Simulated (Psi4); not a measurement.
Energy and gradient calculation of MoCl2O2

MoCl2O2, SMILES O=[Mo](=O)(Cl)Cl, computed with BLYP/def2-SVP, RKS, core potentials def2 (Psi4 1.11).

The geometry comes from this level: PBE0-D4/def2-TZVP.

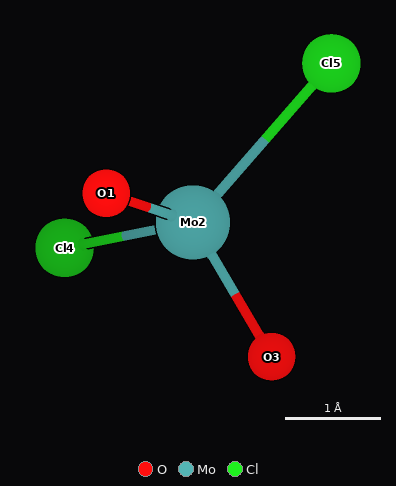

Figure 1. The input geometry (ball-and-stick view, seen at a tilt; atoms are numbered from 1 in the order of the input). Sticks mark near contacts. Bond lengths as drawn: Cl–Mo 2.24 Å and Mo–O 1.66 Å.

### The input (input.dat)
```
memory 2.2 GB

molecule molecule1 {
  0 1
  O      0.160790    -0.193810     1.710330
  Mo     0.067390    -0.061640     0.055230
  O      1.227030    -1.074450    -0.573270
  Cl    -1.960190    -0.720580    -0.637400
  Cl     0.504990     2.050480    -0.554890
  units angstrom
  symmetry c1
  no_reorient
  no_com
}

set {
  basis def2-SVP
  reference rks
  puream true
  e_convergence 1e-09
  d_convergence 1e-08
  scf_type pk
  dft_radial_points 99
  dft_spherical_points 590
}

energy_value, wavefunction = gradient('blyp', return_wfn=True)
oeprop(wavefunction, 'QUADRUPOLE', 'DIPOLE', 'MULLIKEN_CHARGES')
print_variables()
```

Hardware: 1 thread of Intel Xeon (Granite Rapids), 64 GiB of memory available, shared host.

Launched with:
```bash
psi4 input.dat output.dat -n 1
```

### Output
```
Psi4 1.11 release

gradient() will perform analytic gradient computation.

   => Loading Basis Set <=

    Name: DEF2-SVP
    Role: ORBITAL
    Keyword: BASIS

    !!!  WARNING: ECP capability is in beta. Please check occupations closely.  !!!

         ---------------------------------------------------------
                                   SCF
                              RKS Reference
                        1 Threads,   2098 MiB Core
         ---------------------------------------------------------

  ==> Geometry <==

    Molecular point group: c1
    Full point group: C1

    Geometry (in Angstrom), charge = 0, multiplicity = 1:

       Center              X                  Y                   Z               Mass
    ------------   -----------------  -----------------  -----------------  -----------------
         O            0.160790000000    -0.193810000000     1.710330000000    15.994914619570
         MO           0.067390000000    -0.061640000000     0.055230000000    97.905404820000
         O            1.227030000000    -1.074450000000    -0.573270000000    15.994914619570
         CL          -1.960190000000    -0.720580000000    -0.637400000000    34.968852682000
         CL           0.504990000000     2.050480000000    -0.554890000000    34.968852682000

  Running in c1 symmetry.

  Rotational constants: A =      0.08895  B =      0.05664  C =      0.04518 [cm^-1]
  Rotational constants: A =   2666.54328  B =   1697.99687  C =   1354.32605 [MHz]
  Nuclear repulsion =  327.309723448332477

  Charge       = 0
  Multiplicity = 1
  Electrons    = 64
  Nalpha       = 32
  Nbeta        = 32

  ==> Algorithm <==

  SCF Algorithm Type is PK.
  DIIS enabled.
  MOM disabled.
  Fractional occupation disabled.
  Guess Type is SAD.
  Energy threshold   = 1.00e-09
  Density threshold  = 1.00e-08
  Integral threshold = 1.00e-12

  ==> Primary Basis <==

  Basis Set: DEF2-SVP
    Blend: DEF2-SVP
    Number of shells: 39
    Number of basis functions: 95
    Number of Cartesian functions: 104
    Spherical Harmonics?: true
    Max angular momentum: 3

  Core potential: DEF2-SVP
    Number of shells: 4
    Number of ECP primitives: 14
    Number of ECP core electrons: 28
    Max angular momentum: 3

  ==> DFT Potential <==

   => LibXC <=

    Version 7.1.2

   => Composite Functional: BLYP <=

    BLYP GGA Exchange-Correlation Functional

    Deriv               =              1
    GGA                 =           TRUE
    Meta                =          FALSE

    Exchange Hybrid     =          FALSE
    MP2 Hybrid          =          FALSE

   => Exchange Functionals <=

    1.0000     XC_GGA_X_B88

   => Correlation Functionals <=

    1.0000     XC_GGA_C_LYP

   => LibXC Density Thresholds  <==

    XC_GGA_C_LYP:  1.00E-14
    XC_GGA_X_B88:  1.00E-15

   => Molecular Quadrature <=

    Radial Scheme          =       TREUTLER
    Pruning Scheme         =           NONE
    Nuclear Scheme         =       TREUTLER

    Blocking Scheme        =         OCTREE
    BS radius alpha        =              1
    Pruning alpha          =              1
    Radial Points          =             99
    Spherical Points       =            590
    Total Points           =         279733
    Total Blocks           =           2177
    Max Points             =            256
    Max Functions          =             91
    Weights Tolerance      =       1.00E-15

  ==> Integral Setup <==

  Using in-core PK algorithm.
   Calculation information:
      Number of atoms:                   5
      Number of AO shells:              39
      Number of primitives:             79
      Number of atomic orbitals:       104
      Number of basis functions:        95

      Integral cutoff                 1.00e-12
      Number of threads:                 1

  Performing in-core PK
  Using 20798160 doubles for integral storage.
  We computed 247356 shell quartets total.
  Whereas there are 304590 unique shell quartets.

  ==> DiskJK: Disk-Based J/K Matrices <==

    J tasked:                  Yes
    K tasked:                   No
    wK tasked:                  No
    Memory [MiB]:             1015
    Schwarz Cutoff:          1E-12

  Cached 100.0% of DFT collocation blocks in 0.545 [GiB].

  Minimum eigenvalue in the overlap matrix is 1.2776056030E-02.
  Reciprocal condition number of the overlap matrix is 3.2155617183E-03.
    Using symmetric orthogonalization.

  ==> Pre-Iterations <==

  SCF Guess: Superposition of Atomic Densities via on-the-fly atomic UHF (no occupation information).

   -------------------------
    Irrep   Nso     Nmo
   -------------------------
     A         95      95
   -------------------------
    Total      95      95
   -------------------------

  ==> Iterations <==

                        Total Energy        Delta E     RMS |[F,P]|

   @RKS iter SAD: -1138.26090126980762   -1.13826e+03   0.00000e+00
   @RKS iter   1: -1137.68257889166694    5.78322e-01   1.70408e-02 DIIS/ADIIS
   @RKS iter   2: -1120.95053285470863    1.67320e+01   4.81900e-02 DIIS/ADIIS
   @RKS iter   3: -1137.87304858803350   -1.69225e+01   1.47448e-02 DIIS/ADIIS
   @RKS iter   4: -1138.27224470042574   -3.99196e-01   1.07577e-02 DIIS/ADIIS
   @RKS iter   5: -1138.77343483709478   -5.01190e-01   3.60207e-03 DIIS/ADIIS
   @RKS iter   6: -1138.72466210946754    4.87727e-02   5.17356e-03 DIIS/ADIIS
   @RKS iter   7: -1138.81572832508732   -9.10662e-02   1.10648e-03 DIIS/ADIIS
   @RKS iter   8: -1138.81824140452227   -2.51308e-03   6.47060e-04 DIIS/ADIIS
   @RKS iter   9: -1138.81931833046951   -1.07693e-03   3.30842e-04 DIIS/ADIIS
   @RKS iter  10: -1138.81962829052054   -3.09960e-04   1.70897e-04 DIIS/ADIIS
   @RKS iter  11: -1138.81973734397093   -1.09053e-04   3.14688e-05 DIIS
   @RKS iter  12: -1138.81974143047751   -4.08651e-06   1.01633e-05 DIIS
   @RKS iter  13: -1138.81974188856725   -4.58090e-07   1.11003e-06 DIIS
   @RKS iter  14: -1138.81974189342714   -4.85988e-09   1.52444e-07 DIIS
   @RKS iter  15: -1138.81974189351467   -8.75389e-11   1.47139e-08 DIIS
   @RKS iter  16: -1138.81974189351467    0.00000e+00   2.29077e-09 DIIS
  Energy and wave function converged.

  ==> Post-Iterations <==

   Electrons on quadrature grid:
      Ntotal   =   63.9999978792 ; deviation = -2.121e-06

    Orbital Energies [Eh]
    ---------------------

    Doubly Occupied:

       1A   -100.738008     2A   -100.737982     3A    -18.842101
       4A    -18.842097     5A     -9.205392     6A     -9.205369
       7A     -7.040051     8A     -7.040040     9A     -7.035927
      10A     -7.035913    11A     -7.034744    12A     -7.034738
      13A     -2.571326    14A     -1.622686    15A     -1.614541
      16A     -1.602669    17A     -0.852515    18A     -0.845566
      19A     -0.764037    20A     -0.759762    21A     -0.415762
      22A     -0.406567    23A     -0.401730    24A     -0.398761
      25A     -0.386089    26A     -0.362985    27A     -0.337288
      28A     -0.318292    29A     -0.315689    30A     -0.305843
      31A     -0.304914    32A     -0.296717

    Virtual:

      33A     -0.152545    34A     -0.131696    35A     -0.115277
      36A     -0.065247    37A     -0.041442    38A     -0.022568
      39A      0.034155    40A      0.041470    41A      0.043715
      42A      0.138868    43A      0.234718    44A      0.251812
      45A      0.252873    46A      0.265759    47A      0.278180
      48A      0.314325    49A      0.349745    50A      0.351970
      51A      0.564273    52A      0.593182    53A      0.639096
      54A      0.644200    55A      0.673617    56A      0.680884
      57A      0.701967    58A      0.709136    59A      0.712732
      60A      0.715471    61A      0.721339    62A      0.725563
      63A      0.830030    64A      0.852196    65A      0.854971
      66A      0.887285    67A      0.914473    68A      0.967300
      69A      1.002192    70A      1.018861    71A      1.122042
      72A      1.149197    73A      1.166118    74A      1.170641
      75A      1.221893    76A      1.244075    77A      1.247361
      78A      1.275188    79A      1.369737    80A      1.438507
      81A      1.460088    82A      1.485842    83A      1.525757
      84A      1.641132    85A      2.497390    86A      2.502654
      87A      2.518554    88A      2.544402    89A      2.697148
      90A      2.698879    91A      2.714909    92A      2.736640
      93A      2.794119    94A      3.074577    95A     38.647076

    Final Occupation by Irrep:
              A
    DOCC [    32 ]
    NA   [    32 ]
    NB   [    32 ]

  @RKS Final Energy: -1138.81974189351467

   => Energetics <=

    Nuclear Repulsion Energy =            327.3097234483324769
    One-Electron Energy =               -2244.9106856866374073
    Two-Electron Energy =                 860.2184009053266891
    DFT Exchange-Correlation Energy =     -81.4371805605364472
    Empirical Dispersion Energy =           0.0000000000000000
    VV10 Nonlocal Energy =                  0.0000000000000000
    Total Energy =                      -1138.8197418935146743

Computation Completed

Properties will be evaluated at   0.000000,   0.000000,   0.000000 [a0]

Properties computed using the SCF density matrix

 Multipole Moments:

 ------------------------------------------------------------------------------------
     Multipole            Electronic (a.u.)      Nuclear  (a.u.)        Total (a.u.)
 ------------------------------------------------------------------------------------

 L = 1.  Multiply by 2.5417464519 to convert [e a0] to [Debye]
 Dipole X            :         23.6703080          -23.9851221           -0.3148141
 Dipole Y            :        -21.6317174           21.9194247            0.2877072
 Dipole Z            :         19.3937583          -19.6516966           -0.2579383
 Magnitude           :                                                    0.4984130

 ------------------------------------------------------------------------------------

	total time  =          8 seconds =       0.13 minutes

         ------------------------------------------------------------
                                   SCF GRAD
         ------------------------------------------------------------

  ==> Geometry <==

    Molecular point group: c1
    Full point group: C1

    Geometry (in Angstrom), charge = 0, multiplicity = 1:

       Center              X                  Y                   Z               Mass
    ------------   -----------------  -----------------  -----------------  -----------------
         O            0.160790000000    -0.193810000000     1.710330000000    15.994914619570
         MO           0.067390000000    -0.061640000000     0.055230000000    97.905404820000
         O            1.227030000000    -1.074450000000    -0.573270000000    15.994914619570
         CL          -1.960190000000    -0.720580000000    -0.637400000000    34.968852682000
         CL           0.504990000000     2.050480000000    -0.554890000000    34.968852682000

  Nuclear repulsion =  327.309723448332477

  ==> Basis Set <==

  Basis Set: DEF2-SVP
    Blend: DEF2-SVP
    Number of shells: 39
    Number of basis functions: 95
    Number of Cartesian functions: 104
    Spherical Harmonics?: true
    Max angular momentum: 3

  Core potential: DEF2-SVP
    Number of shells: 4
    Number of ECP primitives: 14
    Number of ECP core electrons: 28
    Max angular momentum: 3

  ==> DirectJKGrad: Integral-Direct SCF Gradients <==

    Gradient:                    1
    J tasked:                  Yes
    K tasked:                   No
    wK tasked:                  No
    Integrals threads:           1
    Schwarz Cutoff:          1E-12

  ==> DFT Potential <==

   => LibXC <=

    Version 7.1.2

   => Composite Functional: BLYP <=

    BLYP GGA Exchange-Correlation Functional

    Deriv               =              1
    GGA                 =           TRUE
    Meta                =          FALSE

    Exchange Hybrid     =          FALSE
    MP2 Hybrid          =          FALSE

   => Exchange Functionals <=

    1.0000     XC_GGA_X_B88

   => Correlation Functionals <=

    1.0000     XC_GGA_C_LYP

   => LibXC Density Thresholds  <==

    XC_GGA_C_LYP:  1.00E-14
    XC_GGA_X_B88:  1.00E-15

   => Molecular Quadrature <=

    Radial Scheme          =       TREUTLER
    Pruning Scheme         =           NONE
    Nuclear Scheme         =       TREUTLER

    Blocking Scheme        =         OCTREE
    BS radius alpha        =              1
    Pruning alpha          =              1
    Radial Points          =             99
    Spherical Points       =            590
    Total Points           =         279733
    Total Blocks           =           2177
    Max Points             =            256
    Max Functions          =             91
    Weights Tolerance      =       1.00E-15

  -Total Gradient:
     Atom            X                  Y                   Z
    ------   -----------------  -----------------  -----------------
       1       -0.002702324757     0.003664071209    -0.042178505179
       2        0.019712756802    -0.018032105743     0.016161007445
       3       -0.029692562863     0.025952218530     0.015628397408
       4        0.016470285331     0.005542333180     0.005552305229
       5       -0.003736740608    -0.017172895813     0.004878665260

	total time  =          6 seconds =       0.10 minutes

Properties will be evaluated at   0.000000,   0.000000,   0.000000 [a0]
OEProp: No title given, name of density matrix used for the following properties is 'SCF density'

 Multipole Moments:

 ------------------------------------------------------------------------------------
     Multipole            Electronic (a.u.)      Nuclear  (a.u.)        Total (a.u.)
 ------------------------------------------------------------------------------------

 L = 1.  Multiply by 2.5417464519 to convert [e a0] to [Debye]
 Dipole X            :         23.6703080          -23.9851221           -0.3148141
 Dipole Y            :        -21.6317174           21.9194247            0.2877072
 Dipole Z            :         19.3937583          -19.6516966           -0.2579383
 Magnitude           :                                                    0.4984130

 L = 2.  Multiply by 1.3450342976 to convert [e a0^2] to [Debye ang]
 Quadrupole XX       :       -335.8509846          292.7214112          -43.1295734
 Quadrupole XY       :       -108.9381490          109.8479528            0.9098038
 Quadrupole XZ       :        -46.5129727           46.7858543            0.2728816
 Quadrupole YY       :       -363.9117922          321.0108661          -42.9009261
 Quadrupole YZ       :         33.0547390          -33.2333212           -0.1785822
 Quadrupole ZZ       :       -180.7364246          136.4672818          -44.2691429
 Traceless XX        :        -42.3512508           42.6548915            0.3036407
 Traceless YY        :        -70.4120584           70.9443464            0.5322880
 Traceless ZZ        :        112.7633092         -113.5992379           -0.8359288

 ------------------------------------------------------------------------------------
  Mulliken Charges: (a.u.)
   Center  Symbol    Alpha    Beta     Spin     Total
       1     O     4.12314  4.12314  0.00000 -0.24629
       2    MO     6.63254  6.63254  0.00000  0.73493
       3     O     4.12314  4.12314  0.00000 -0.24629
       4    CL     8.56060  8.56060  0.00000 -0.12119
       5    CL     8.56058  8.56058  0.00000 -0.12116

   Total alpha = 32.00000, Total beta = 32.00000, Total charge =  0.00000

  Variable Map:
  ----------------------------------------------------------------------------
  "CURRENT ENERGY"              =>   -1138.819741893515
  "CURRENT REFERENCE ENERGY"    =>   -1138.819741893515
  "DD SOLVATION ENERGY"         =>       0.000000000000
  "DFT FUNCTIONAL TOTAL ENERGY" =>   -1138.819741893515
  "DFT TOTAL ENERGY"            =>   -1138.819741893515
  "DFT VV10 ENERGY"             =>       0.000000000000
  "DFT XC ENERGY"               =>     -81.437180560536
  "GRID ELECTRONS ALPHA"        =>      31.999998939616
  "GRID ELECTRONS BETA"         =>      31.999998939616
  "GRID ELECTRONS TOTAL"        =>      63.999997879233
  "NUCLEAR REPULSION ENERGY"    =>     327.309723448332
  "ONE-ELECTRON ENERGY"         =>   -2244.910685686637
  "PCM POLARIZATION ENERGY"     =>       0.000000000000
  "PE ENERGY"                   =>       0.000000000000
  "SCF ITERATION ENERGY"        =>   -1138.819741893515
  "SCF ITERATIONS"              =>      16.000000000000
  "SCF TOTAL ENERGY"            =>   -1138.819741893515
  "TWO-ELECTRON ENERGY"         =>     860.218400905327
  "XC GRID RADIAL POINTS"       =>      99.000000000000
  "XC GRID SPHERICAL POINTS"    =>     590.000000000000
  "XC GRID TOTAL POINTS"        =>  279733.000000000000

  Array Variable Map:
  ----------------------------------------------------------------------------
  "CURRENT DIPOLE"              =>      -0.314814063572 ... -0.257938278414 1 by 3
  "CURRENT GRADIENT"            =>      -0.002702324757 ... 0.004878665260 5 by 3
  "DFT TOTAL GRADIENT"          =>      -0.002702324757 ... 0.004878665260 5 by 3
  "DIPOLE"                      =>      -0.314814063572 ... -0.257938278414 1 by 3
  "QUADRUPOLE"                  =>     -43.129573358165 ... -44.269142857431 1 by 6
  "SCF DIPOLE"                  =>      -0.314814063572 ... -0.257938278414 1 by 3
  "SCF TOTAL ENERGIES"          =>   -1138.260901269808 ... -1138.819741893515 1 by 17
  "SCF TOTAL GRADIENT"          =>      -0.002702324757 ... 0.004878665260 5 by 3

    Psi4 run time: 0:00:14.41
```

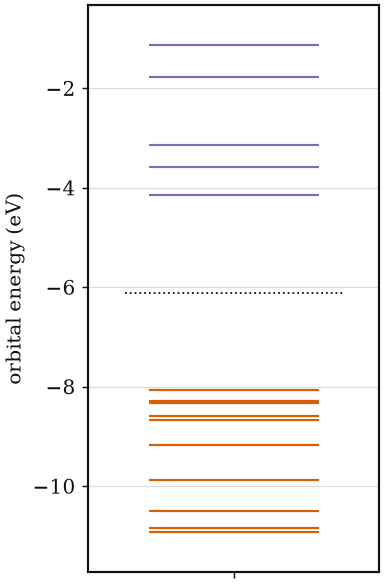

Figure 2. Orbital energies near the frontier; the dotted line parts filled from empty levels, and levels within 0.02 eV of each other stand side by side. Highest filled −8.07 eV, lowest empty −4.15 eV, 3.92 eV apart.

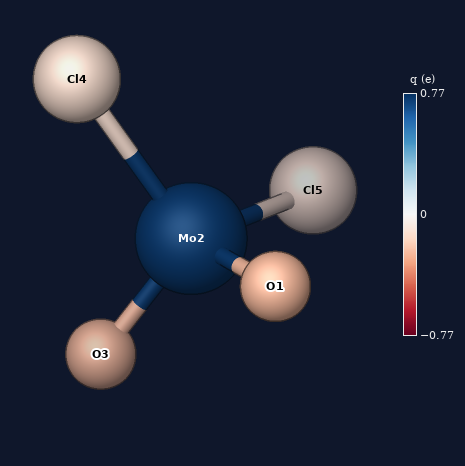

Figure 3. Mulliken charges, as the colour of each atom (ball-and-stick view, seen at a tilt; atoms are numbered from 1 in the order of the input). By element: O −0.25, Mo +0.73 and Cl −0.12 e.

### Results in brief

- outcome: converged
- total energy: −1138.819742 hartree
- basis functions: 95
- largest force: 2.182 eV/Å
- HOMO: −8.07 eV
- LUMO: −4.15 eV
- dipole moment: 1.27 D
- wall time: 16 s
- peak memory: 0.93 GiB
